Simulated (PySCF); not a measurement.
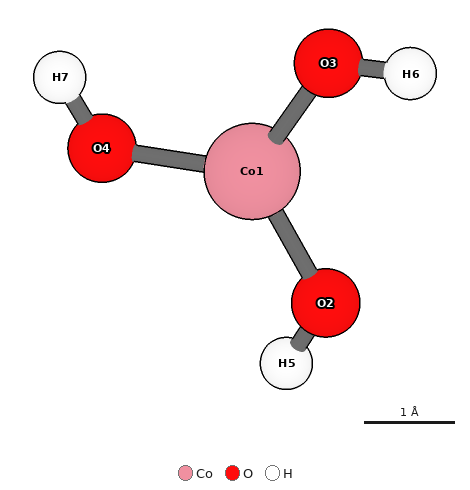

*The structure as given in the input (ball-and-stick view, seen at a tilt; atoms are numbered from 1 in the order of the input). Sticks mark near contacts.*

Bond lengths as drawn: Co–O 1.76 Å and H–O 0.96 Å.

**Run report: CoH$_{3}$O$_{3}$, frequency calculation**

CoH$_{3}$O$_{3}$, multiplicity 5, computed with UKS-based PBE0, Co def2-TZVP, O def2-TZVP, H def2-TZVP; non-relativistic Hamiltonian; density fitting (PySCF 2.14.0).

Input:
```python
from pyscf import gto, scf, dft
mol = gto.M(atom='''
Co    -0.000000     0.000000    -0.000000
O      1.761246     0.006608    -0.000000
O     -0.886345     1.521980    -0.000008
O     -0.874901    -1.528588     0.000008
H      2.271014    -0.807203     0.000004
H     -0.436449     2.370357    -0.000012
H     -1.834565    -1.563155     0.000008''',
    basis={'Co': 'def2-TZVP', 'O': 'def2-TZVP', 'H': 'def2-TZVP'},
    charge=0, spin=4)
mf = dft.UKS(mol, xc='PBE0')
mf.grids.atom_grid = (75, 302)
aux = {'Co': 'def2-universal-JKFIT', 'O': 'def2-universal-JKFIT', 'H': 'def2-universal-JKFIT'}
mf = mf.density_fit(auxbasis=aux)
mf.conv_tol = 1e-09
mf.diis_space = 10
mf.max_cycle = 60
mf.verbose = 4
mf.kernel()
```

The script is an equivalent of the set-up of the self-consistent field. The run itself was carried out by a driver, which started from the orbitals of the step before it where there was one and computed the further properties.

Launched with:
```bash
OMP_NUM_THREADS=4 python axn.py task.json out
```

The program's output:
```
init E= -1609.91060265214
  alpha nocc = 29  HOMO = -0.325182386784084  LUMO = 0.00155094824917512
  beta  nocc = 25  HOMO = -0.318585247765247  LUMO = -0.117738433162699
  HOMO = -0.318585247765  LUMO = -0.117738433163  gap/eV = 5.46532
cycle= 1 E= -1609.91060265138  delta_E= 7.53e-10  |g|= 5.77e-05  |ddm|= 2.48e-05
  alpha nocc = 29  HOMO = -0.325187682232944  LUMO = 0.00154916515370473
  beta  nocc = 25  HOMO = -0.318598531489982  LUMO = -0.117761964187053
  HOMO = -0.31859853149  LUMO = -0.117761964187  gap/eV = 5.46504
cycle= 2 E= -1609.91060263949  delta_E= 1.19e-08  |g|= 0.000229  |ddm|= 9.76e-05
  alpha nocc = 29  HOMO = -0.325183379751551  LUMO = 0.00155058474407355
  beta  nocc = 25  HOMO = -0.318587912053673  LUMO = -0.117743115231534
  HOMO = -0.318587912054  LUMO = -0.117743115232  gap/eV = 5.46527
cycle= 3 E= -1609.91060265219  delta_E= -1.27e-08  |g|= 7.5e-07  |ddm|= 7.77e-05
  alpha nocc = 29  HOMO = -0.325183452973173  LUMO = 0.00155057821533688
  beta  nocc = 25  HOMO = -0.318587936979484  LUMO = -0.117743145008371
  HOMO = -0.318587936979  LUMO = -0.117743145008  gap/eV = 5.46527
cycle= 4 E= -1609.91060265219  delta_E= -3.18e-12  |g|= 2.27e-07  |ddm|= 4.52e-07
  alpha nocc = 29  HOMO = -0.325183429352331  LUMO = 0.00155058229002947
  beta  nocc = 25  HOMO = -0.318587930411707  LUMO = -0.117743115950117
  HOMO = -0.318587930412  LUMO = -0.11774311595  gap/eV = 5.46527
Extra cycle  E= -1609.91060265219  delta_E= 1.82e-12  |g|= 3.81e-07  |ddm|= 4.67e-07
converged SCF energy = -1609.91060265219  <S^2> = 6.0177453  2S+1 = 5.0070931
```

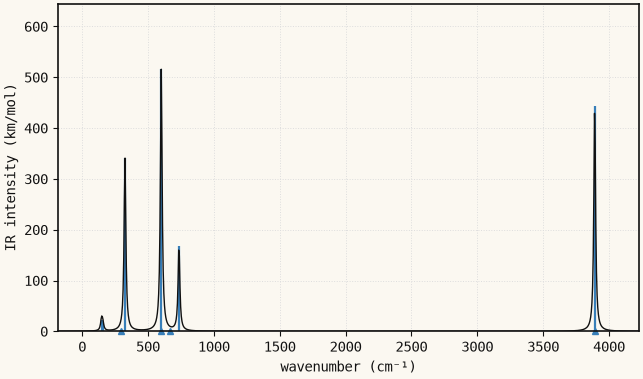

*Harmonic infrared spectrum, unscaled: sticks (degenerate modes added up, dark ones marked on the axis) with a Lorentzian envelope of 16 cm⁻¹ full width, scaled to the tallest stick.*

15 modes from 147 to 3897 cm⁻¹, none imaginary. The strongest line is at 600 cm⁻¹ (516 km/mol). All modes, in cm⁻¹ (km/mol): 147 (10.9), 147 (10.9), 156 (16.4), 295 (0.0), 295 (0.0), 325 (342), 597 (0.0), 600 (258), 600 (258), 664 (0.0), 735 (84), 735 (84), 3891 (221), 3891 (221), 3897 (0.0).

Key numbers:

- outcome: converged
- total energy: −1609.910603 hartree
- ⟨S²⟩: 6.018
- zero-point energy: 0.038671 hartree
- dipole moment: 0.00 D
- wavenumbers, lowest and highest: 147 and 3897 cm⁻¹
- hardware: 4 threads of Arm Neoverse V2, 24 GiB of memory available, shared host
- wall time: 2.3 min (CPU time 7.5 min)
- peak memory: 2.3 GiB
